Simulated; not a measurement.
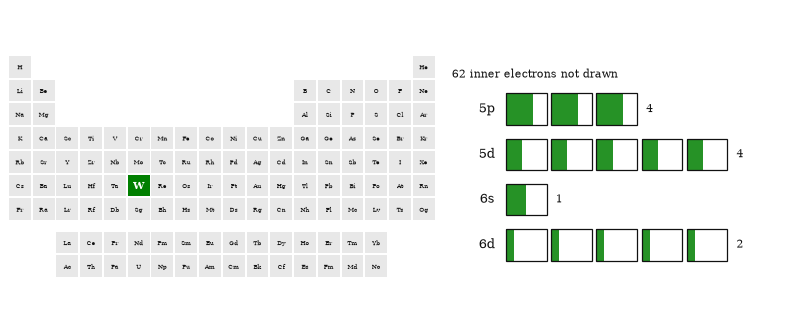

Fig. 1: Left, the place of tungsten in the periodic table; right, the outer shells as the input fills them: a box for each of the 2l + 1 orbitals, shaded by the share of the shell that is filled, with the electron count at the right.

# W⁺: atomic calculation

System: the tungsten ion W⁺ in the configuration [Kr] 4d10 4f14 5s2 5p4 5d4 6s1 6d2 (open shells shared over both j by 2j + 1).
Method: Dirac Kohn-Sham, LDA (Slater exchange, Perdew-Wang correlation), spin-unpolarised, spherical densities, point nucleus (the in-house radial solver).

## Summary

```tsv
quantity	value
outcome	converged
total energy	−16151.9747 hartree
kinetic energy	18197.3195 hartree
electron–nucleus energy	−40290.3216 hartree
Hartree energy	6255.4518 hartree
exchange–correlation energy	−314.424336 hartree
radius at density 0.001 e/bohr³	5.69 bohr
SCF iterations	14
hardware	1 thread of Arm Neoverse N1, 77 GiB of memory available, shared host
```

## Input file
```
Z 74
configuration [Kr] 4d10 4f14 5s2 5p4 5d4 6s1 6d2
relativity Dirac
functional lda,pw
spin unpolarised
j_filling average
nucleus point
c 137.035999084
```

Energies in input and log are in hartree, lengths in bohr.

Launched within a batch (the task file carries these settings):
```bash
python <driver script> task.json out
```

## Output
```
1s1/2   1   2.0000       -2549.31370612
2s1/2   1   2.0000        -440.58534974
2p1/2   1   2.0000        -421.47969390
2p3/2   1   4.0000        -371.81246714
3s1/2   1   2.0000        -102.20755698
3p1/2   1   2.0000         -93.68426908
3p3/2   1   4.0000         -82.94692816
3d3/2   1   4.0000         -68.55403489
3d5/2   1   6.0000         -66.21705982
4s1/2   1   2.0000         -21.85173046
4p1/2   1   2.0000         -18.31849213
4p3/2   1   4.0000         -15.82224911
4d3/2   1   4.0000         -10.00937809
4d5/2   1   6.0000          -9.54927959
4f5/2   1   6.0000          -2.25950646
4f7/2   1   8.0000          -2.17634448
5s1/2   1   2.0000          -3.83738579
5p1/2   1   1.3333          -2.76198705
5p3/2   1   2.6667          -2.37189212
5d3/2   1   1.6000          -0.93654780
5d5/2   1   2.4000          -0.89543481
6s1/2   1   1.0000          -0.74336731
6d3/2   1   0.8000          -0.19246451
6d5/2   1   1.2000          -0.18822280
Etot -16151.974714166228
Ekin 18197.319480682756
Encl -40290.32161522491
Eh 6255.451755961134
Exc -314.4243355852102
err 3.914872357546528e-09
it 14
```

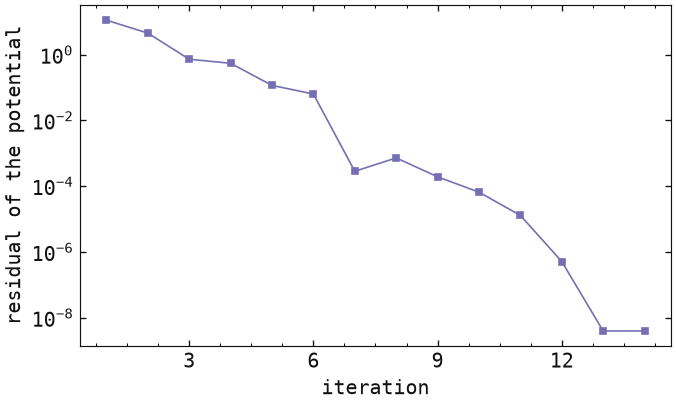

Fig. 2: Convergence: residual of the potential against the iteration. The residual comes down, with one marked jump up, by a factor of about 3, at step 8. It goes from 11 to 3.9×10⁻⁹ in 14 steps.

## Orbitals

```csv
orbital,occupation,energy (eV),⟨r⟩ (bohr),outer maximum (bohr)
1s,2,−69370.4,0.01835,0.0115
2s,2,−11988.9,0.07698,0.0659
2p1/2,2,−11469.0,0.06367,0.0490
2p3/2,4,−10117.5,0.07163,0.0558
3s,2,−2781.2,0.2007,0.186
3p1/2,2,−2549.3,0.1907,0.174
3p3/2,4,−2257.1,0.2054,0.188
3d3/2,4,−1865.5,0.1797,0.147
3d5/2,6,−1801.9,0.1842,0.151
4s,2,−594.616,0.4497,0.421
4p1/2,2,−498.472,0.4547,0.421
4p3/2,4,−430.545,0.4882,0.451
4d3/2,4,−272.369,0.5048,0.447
4d5/2,6,−259.849,0.5163,0.457
5s,2,−104.421,1.052,0.957
5p1/2,1.333,−75.157,1.147,1.02
5p3/2,2.667,−64.542,1.240,1.10
4f5/2,6,−61.484,0.5963,0.425
4f7/2,8,−59.221,0.6053,0.430
5d3/2,1.6,−25.485,1.647,1.36
5d5/2,2.4,−24.366,1.690,1.40
6s,1,−20.228,2.571,2.31
6d3/2,0.8,−5.237,5.091,4.51
6d5/2,1.2,−5.122,5.182,4.60
```

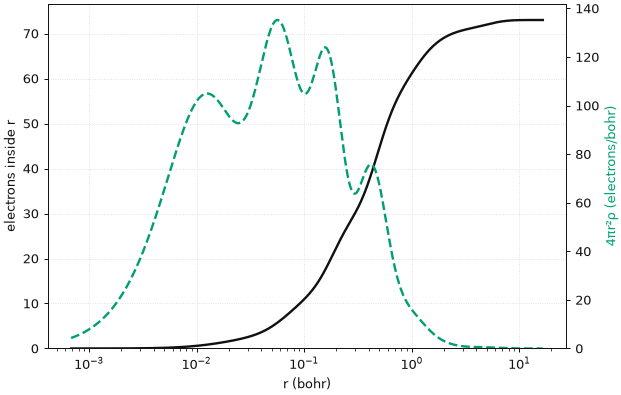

Fig. 3: The number of electrons inside radius r (solid) and the radial density 4πr²ρ (dashed). The count levels off at 73 electrons. Half of them lie within 0.391 bohr, 90 % within 1.38 bohr and 99 % within 5.59 bohr. The radial density has minima at 0.0245, 0.102 and 0.295 bohr, where the count stands at 2.0, 11.1 and 29.9; these part the shells that the density resolves.

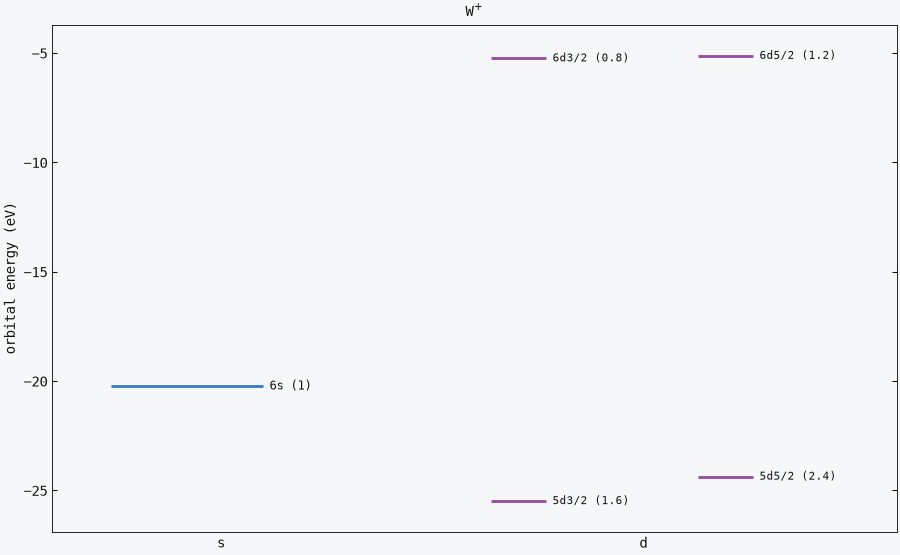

Fig. 4: The outer levels are drawn by angular momentum (occupations in brackets, the lower j at the left of each column). The highest occupied level is 6d5/2 at −5.12 eV. From the top down the occupied levels run 6d5/2 (−5.12 eV), 6d3/2 (−5.24 eV), 6s (−20.2 eV), 5d5/2 (−24.4 eV), 5d3/2 (−25.5 eV). Spin-orbit splittings: 6d 0.115 eV, 5d 1.12 eV. The open 5p shell lies under a filled one.

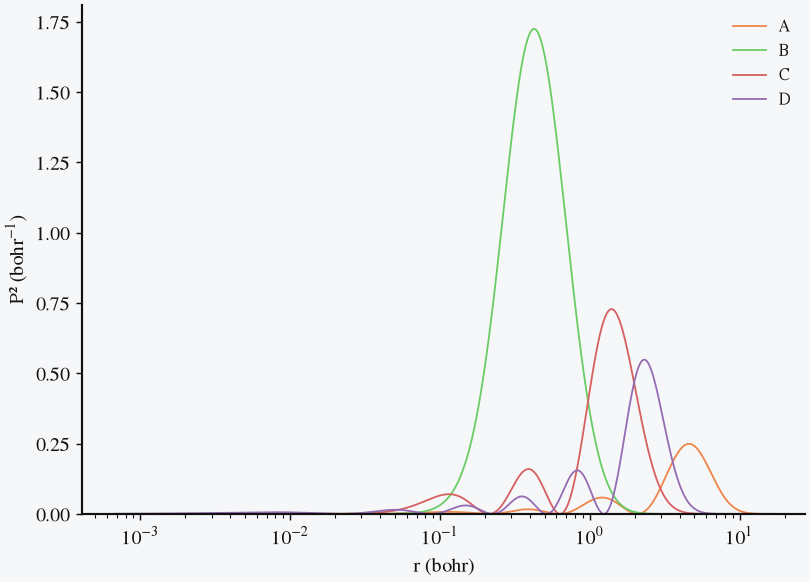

Fig. 5: The radial probability densities P² (large components) of 6d5/2, 6s, 4f5/2 and 5d5/2. A is 6d5/2; B is 4f5/2; C is 5d5/2; D is 6s. 4f5/2: outer maximum at 0.425 bohr, ⟨r⟩ = 0.596 bohr, 0 nodes, eigenvalue −61.5 eV; 5d5/2: outer maximum at 1.40 bohr, ⟨r⟩ = 1.69 bohr, 2 nodes, eigenvalue −24.4 eV; 6s: outer maximum at 2.31 bohr, ⟨r⟩ = 2.57 bohr, 5 nodes, eigenvalue −20.2 eV; 6d5/2: outer maximum at 4.60 bohr, ⟨r⟩ = 5.18 bohr, 3 nodes, eigenvalue −5.12 eV.

The run behind this needed 0.26 s of wall time on one thread of Arm Neoverse N1. The machine was shared with other jobs.
